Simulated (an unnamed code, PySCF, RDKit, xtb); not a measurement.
# Which structure has the formula C2H3?, part 2 of 2

Only the formula C2H3 is given (odd number of electrons). Aim: find the structure of lowest free energy at 298.15 K, then its properties.

xtb, the unnamed code and PySCF; isolated molecules.

### 13 Frequencies after a tight-binding relaxation (GFN2-xTB)

Contents of start.xyz:

```xyz
5
c597b
C     -0.344399    -0.475422     1.176627
C      0.119473    -1.190079     0.180180
H      0.050162     0.120360     2.000217
H      1.200854    -1.308181     0.004197
H     -0.544385    -1.704511    -0.526240
```

Command:

```console
xtb start.xyz --gfn 2 --ohess tight --uhf 1
```

Standard output (excerpt; [...] marks lines left out):

```text
* xtb version 6.7.1
[...]
          :  # basis functions                  11          :
[...]
          :  # electrons                        11          :
[...]
          :  Hamiltonian                  GFN2-xTB          :
[...]
          :  net charge                          0          :
          :  unpaired electrons                  1          :
[...]
   *** convergence criteria satisfied after 9 iterations ***
[...]
   *** GEOMETRY OPTIMIZATION CONVERGED AFTER 7 ITERATIONS ***
[...]
   *** convergence criteria satisfied after 3 iterations ***
[...]
         ::                     SUMMARY                     ::
         :::::::::::::::::::::::::::::::::::::::::::::::::::::
         :: total energy              -5.662475886249 Eh    ::
         :: gradient norm              0.000254717882 Eh/a0 ::
         :: HOMO-LUMO gap              3.399121175652 eV    ::
         ::.................................................::
         :: SCC energy                -5.781289299507 Eh    ::
         :: -> isotropic ES            0.001547541815 Eh    ::
         :: -> anisotropic ES          0.001004117137 Eh    ::
         :: -> anisotropic XC          0.007899636550 Eh    ::
         :: -> dispersion             -0.001094052727 Eh    ::
         :: repulsion energy           0.118813413258 Eh    ::
         :: add. restraining           0.000000000000 Eh    ::
         :: total charge               0.000000000000 e     ::
         :::::::::::::::::::::::::::::::::::::::::::::::::::::
[...]
         6        1.0000           -0.3186792              -8.6717 (HOMO)
         7                         -0.1937638              -5.2726 (LUMO)
[...]
     #   Z          covCN         q      C6AA      α(0)
     1   6 C        1.908    -0.102    33.919     9.406
     2   6 C        2.830    -0.077    29.912     8.962
     3   1 H        0.927     0.058     2.226     2.333
     4   1 H        0.924     0.059     2.216     2.328
     5   1 H        0.925     0.062     2.171     2.304
[...]
          | TOTAL ENERGY               -5.662475886249 Eh   |
          | TOTAL ENTHALPY             -5.623184375115 Eh   |
          | TOTAL FREE ENERGY          -5.649094492653 Eh   |
          | GRADIENT NORM               0.000254715013 Eh/α |
[...]
```

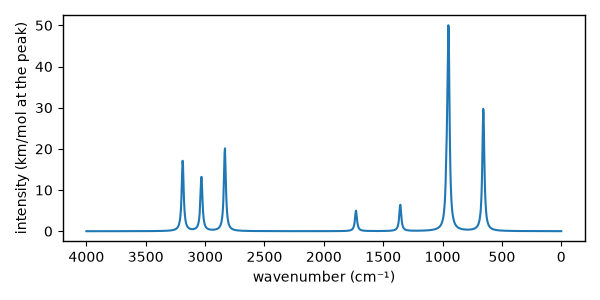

Harmonic infrared spectrum, unscaled, lines broadened by 10 cm⁻¹.

### 14 Electronic excitations (TD-B3LYP/def2-SVPD)

Contents of run.py:

```python
from pyscf import gto, dft, tdscf

mol = gto.M(
    atom='''
C     -0.344399    -0.475422     1.176627
C      0.119473    -1.190079     0.180180
H      0.050162     0.120360     2.000217
H      1.200854    -1.308181     0.004197
H     -0.544385    -1.704511    -0.526240
''',
    max_memory=1860,
    verbose=3,
    basis='def2-svpd',
    spin=1,
)

mf = dft.UKS(mol, xc='b3lyp')
mf = mf.density_fit(auxbasis='def2-universal-jkfit')
mf.max_cycle = 100
mf.grids.level = 2
mf.kernel()
if not mf.converged:
    mf = mf.newton().run(mf.mo_coeff, mf.mo_occ)

e_final = mf.e_tot
print('E(%s) = %.9f' % ('B3LYP', e_final))

td = tdscf.TDA(mf)
td.nstates = 5
td.kernel()
td.analyze()
roots = td.e * 27.211386
osc = td.oscillator_strength()
print('state   eV      nm      f')
for i, (w, f) in enumerate(zip(roots, osc), 1):
    print('%3d %9.4f %8.1f %9.5f' % (i, w, 1239.842 / w, f))
```

Command:

```console
OMP_NUM_THREADS=1 python run.py
```

Standard output:

```text
WARN: HOMO -0.203669169072029 >= LUMO -0.203669169072029

converged SCF energy = -77.8513416236521  <S^2> = 0.76042086  2S+1 = 2.0103938
E(B3LYP) = -77.851341624
Excitation energies (eV)
[3.32536027 4.55426353 4.7555509  6.39498202 6.8698824 ]

** Excitation energies and oscillator strengths **
state   eV      nm      f
  1    3.3254    372.8   0.00124
  2    4.5543    272.2   0.00272
  3    4.7556    260.7   0.00001
  4    6.3950    193.9   0.00285
  5    6.8699    180.5   0.02801
```

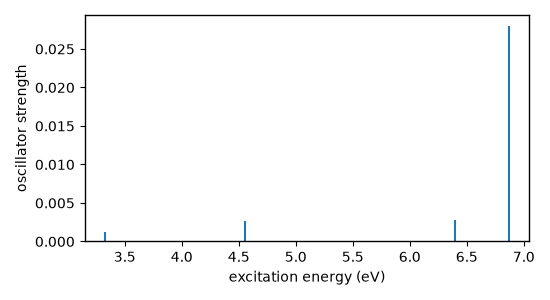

Vertical excitations as sticks.

The roots found:

```
excited state  energy (eV)  strength
            1        3.325    0.0012
            2        4.554    0.0027
            3        4.756    0.0000
            4        6.395    0.0029
            5        6.870    0.0280
```

### 15 The cation at the same geometry (PBE0/def2-TZVPD)

Contents of input.yaml:

```yaml
crystal:
  periodic: [false, false, false]
  atoms:
    - {symbol: C, position_ang: [-0.344399, -0.475422, 1.176627]}
    - {symbol: C, position_ang: [0.119473, -1.190079, 0.180180]}
    - {symbol: H, position_ang: [0.050162, 0.120360, 2.000217]}
    - {symbol: H, position_ang: [1.200854, -1.308181, 0.004197]}
    - {symbol: H, position_ang: [-0.544385, -1.704511, -0.526240]}
basis:
  gaussian:
    orbitals: def2-TZVPD
total_charge: 1
hamiltonian:
  xc: {name: PBE0}
```

Command:

```console
dft run input.yaml --threads 1 --pin off --max-ram 2610MiB --events-out events.jsonl --progress --plain --runs-dir runs
```

Standard output:

```text
Warning: RAYON_NUM_THREADS=1 ignored (pool sized by the plan → 1); use --threads N
[... 2 set-up lines as earlier in the session ...]
  parameter a = 0.25
  parameter kappa = 0.804
  parameter beta = 0.06672455060314922
  exchange = (1 - a)*pbe_x(kappa = kappa, mu = beta*pi^2/3) + a*exact_x
  correlation = pbe_c(beta = beta)
501 factors; their error is unknown
mean field evaluation 1: about -2100.9622 eV, gradient 5.7e1 eV
mean field evaluation 2: about -2097.8759 eV, gradient 6.2e1 eV
mean field evaluation 4: about -2108.1469 eV, gradient 3.2e0 eV
mean field evaluation 8: about -2108.1703 eV, gradient 2.7e-2 eV
mean field evaluation 16: about -2108.1593 eV, gradient 3.1e-5 eV
mean field -2108.15932637 eV, -77.4734262825 hartree, gradient 3.1e-5 eV, S^2 0.000000; 0 other end points of the search recorded, 0 dependent functions left out
reference -2108.15934767 eV, -77.4734270651 hartree; 7, 7 occupied and 94, 94 virtual orbitals, 501 factors
Total energy: -2108.15934767 eV, -77.4734270651 hartree
```

Run time: 0.6 s. Hardware: 1 thread of Intel Xeon 6975P-C (Granite Rapids), shared host.

Difference from the parent: 9.69 eV. Only this spin of the product was run; a higher spin can lie lower.

### 16 The anion at the same geometry (PBE0/def2-TZVPD)

Edit input.yaml of step 15 so:

```diff
@@ -11,4 +11,6 @@
     orbitals: def2-TZVPD
-total_charge: 1
+total_charge: -1
 hamiltonian:
-  xc: {name: PBE0}
+  xc: pbe0
+scf:
+  lower_state_search: "off"
```

Command:

```console
dft run input.yaml --threads 1 --pin off --max-ram 2610MiB --events-out events.jsonl --progress --plain --runs-dir runs
```

Standard output (excerpt; [...] marks lines left out):

```text
Warning: RAYON_NUM_THREADS=1 ignored (pool sized by the plan → 1); use --threads N
[... 2 set-up lines as earlier in the session ...]
[...]
501 factors; their error is unknown
[...]
mean field -2117.78429707 eV, -77.8271374316 hartree, gradient 8.2e-6 eV, S^2 0.000000; 0 other end points of the search recorded, 0 dependent functions left out
reference -2117.78432730 eV, -77.8271385423 hartree; 8, 8 occupied and 93, 93 virtual orbitals, 501 factors
Total energy: -2117.78432730 eV, -77.8271385423 hartree
Checks for a lower state left out: stability, starts, cluster_reference, orbital_swaps, neighbouring_geometries, increment
```

Wall time 0.46 s (1 thread of Intel Xeon 6975P-C (Granite Rapids), shared host).

Parent less the species with the added electron: -0.07 eV. The extra electron isn't bound at this geometry, so the number measures the basis, not the molecule.

### 17 Polarisability (PBE0/def2-SVPD)

Edit start.xyz of step 13 so:

```diff
@@ -1,3 +1,3 @@
 5
-c597b
+C2H3
 C     -0.344399    -0.475422     1.176627
```

Contents of job.py:

```python
import numpy
from pyscf import gto, dft
from pyscf.prop.polarizability import uks

system = gto.Mole()
system.atom = 'start.xyz'
system.max_memory = 1860
system.spin = 1
system.verbose = 3
system.basis = 'def2-svpd'
system.build()

mf = dft.UKS(system, xc='pbe0')
mf = mf.density_fit(auxbasis='def2-universal-jkfit')
mf.grids.level = 3
mf.max_cycle = 100
mf.kernel()
if not mf.converged:
    mf = mf.newton().run(mf.mo_coeff, mf.mo_occ)

energy = mf.e_tot
print('Final energy', energy)
pol = uks.Polarizability(mf)
alpha = pol.polarizability()
print('isotropic polarizability %.4f bohr^3' % (numpy.trace(alpha) / 3))
alpha_w = pol.polarizability_with_freq(freq=0.0773)
```

Command:

```console
OMP_NUM_THREADS=1 python job.py
```

Standard output:

```text
WARN: HOMO -0.199261318875797 >= LUMO -0.199261318875797

converged SCF energy = -77.7469916034195  <S^2> = 0.76607555  2S+1 = 2.0160115
Final energy -77.74699160341952
isotropic polarizability 25.6835 bohr^3
```

### 18 The quartet at the same geometry (PBE0/def2-TZVPD)

Contents of input.yaml:

```yaml
crystal:
  periodic: [false, false, false]
  atoms:
    - symbol: C
      position_ang: [-0.344399, -0.475422, 1.176627]
    - symbol: C
      position_ang: [0.119473, -1.190079, 0.180180]
    - symbol: H
      position_ang: [0.050162, 0.120360, 2.000217]
    - symbol: H
      position_ang: [1.200854, -1.308181, 0.004197]
    - symbol: H
      position_ang: [-0.544385, -1.704511, -0.526240]
basis:
  gaussian:
    orbitals: def2-TZVPD
magnetization:
  spin_polarized: true
  initial_magnetization: 3
hamiltonian:
  xc: {name: PBE0}
```

Command:

```console
dft run input.yaml --threads 1 --pin off --max-ram 2610MiB --events-out events.jsonl --progress --plain --runs-dir runs
```

Standard output (excerpt; [...] marks lines left out):

```text
Warning: RAYON_NUM_THREADS=1 ignored (pool sized by the plan → 1); use --threads N
[... 7 set-up lines as earlier in the session ...]
501 factors; their error is unknown
mean field evaluation 1: about -2110.1281 eV, gradient 2.6e1 eV
mean field evaluation 2: about -2110.0618 eV, gradient 2.6e1 eV
mean field evaluation 4: about -2113.5927 eV, gradient 3.3e-1 eV
mean field evaluation 8: about -2113.5849 eV, gradient 2.8e-1 eV
mean field -2113.58511946 eV, -77.6728205007 hartree, gradient 8.5e-5 eV, S^2 3.759000; 0 other end points of the search recorded, 0 dependent functions left out
reference -2113.58514709 eV, -77.6728215162 hartree; 9, 6 occupied and 92, 95 virtual orbitals, 501 factors
Total energy: -2113.58514709 eV, -77.6728215162 hartree
```

Run time: 1 s. Hardware: 1 thread of Intel Xeon 6975P-C (Granite Rapids), shared host.

It lies 4.27 eV above the doublet.

### 19 Stability of the SCF solution (PBE0/def2-SVP)

Contents of run.py:

```python
from pyscf import gto, dft

mol = gto.M(
    atom=[
    ('C', (-0.344399, -0.475422, 1.176627)),
    ('C', (0.119473, -1.190079, 0.180180)),
    ('H', (0.050162, 0.120360, 2.000217)),
    ('H', (1.200854, -1.308181, 0.004197)),
    ('H', (-0.544385, -1.704511, -0.526240)),
],
    spin=1,
    charge=0,
    max_memory=1860,
    basis='def2-svp',
    verbose=3,
)

mf = dft.UKS(mol, xc='pbe0')
mf = mf.density_fit(auxbasis='def2-universal-jkfit')
mf.grids.level = 3
mf.max_cycle = 100
mf.kernel()
if not mf.converged:
    mf = mf.newton().run(mf.mo_coeff, mf.mo_occ)

e_tot = mf.e_tot
print(f'total energy: {e_tot:.8f} hartree')
mo_i, mo_e, stable_i, stable_e = mf.stability(internal=True, external=True, return_status=True)
print('stable: internal', stable_i, 'external', stable_e)
```

Command:

```console
OMP_NUM_THREADS=1 python run.py
```

Standard output:

```text
WARN: HOMO -0.198873393347593 >= LUMO -0.198873393347593

converged SCF energy = -77.7434105380435  <S^2> = 0.76665013  2S+1 = 2.0165814
total energy: -77.74341054 hartree
<class 'pyscf.df.df_jk.DFUKS'> wavefunction is stable in the internal stability analysis
<class 'pyscf.df.df_jk.DFUKS'> wavefunction is stable in the real -> complex stability analysis
<class 'pyscf.df.df_jk.DFUKS'> wavefunction has an UHF/UKS -> GHF/GKS instability
stable: internal True external False
```

The stability test raises a flag; for an open shell a flag towards a general spinor solution can be the free rotation of the spin.

### 20 Results

This closing draws on all 2 parts.

| quantity | value |
| --- | --- |
| lowest structure found | [CH]=C, doublet, Cs |
| next finalist | [C]C, doublet, 47.5 kcal/mol higher in G |
| share at equilibrium, among the finalists | 100.0 % |
| funnel | 8 starts, 2 minima at GFN2-xTB, 2 screening runs, 2 relaxed, 2 ranked |
| harmonic wavenumbers, lowest and highest (PBE0-D3(BJ)/def2-SVP) | 702 and 3276 cm⁻¹ |
| rotational constants, same geometry | 7.73, 1.079, 0.9466 cm⁻¹ |
| dipole moment (PBE0/def2-TZVPD) | 0.68 D |
| HOMO energy (highest over α and β) (PBE0/def2-TZVPD) | -6.98 eV |
| LUMO energy (lowest over α and β) (PBE0/def2-TZVPD) | -1.84 eV |
| lowest excitation (TD-B3LYP/def2-SVPD) | 3.33 eV (f = 0.001) |
| strongest of the states computed, same level | 6.87 eV (f = 0.028) |
| vertical ionisation energy (to the singlet cation) | 9.69 eV |
| vertical electron affinity | -0.07 eV (unbound: the value depends on the basis) |
| vertical quartet less doublet | +4.27 eV |

In words: The lowest structure found is `[CH]=C`. Among the finalists first place is clear (47.5 kcal/mol); structures outside the list aren't covered. GFN2-xTB, HF/STO-3G, r2SCAN-D4/def2-SVP, PBE0-D3(BJ)/def2-SVP, HF/def2-TZVPP and MP2/def2-TZVPP already put its bonding pattern lowest among the structures in one piece. The stability test raises a flag; for an open shell a flag towards a general spinor solution can be the free rotation of the spin. The search is not exhaustive (a finite list of starts, one conformer a finalist), so a lower isomer can't be ruled out.
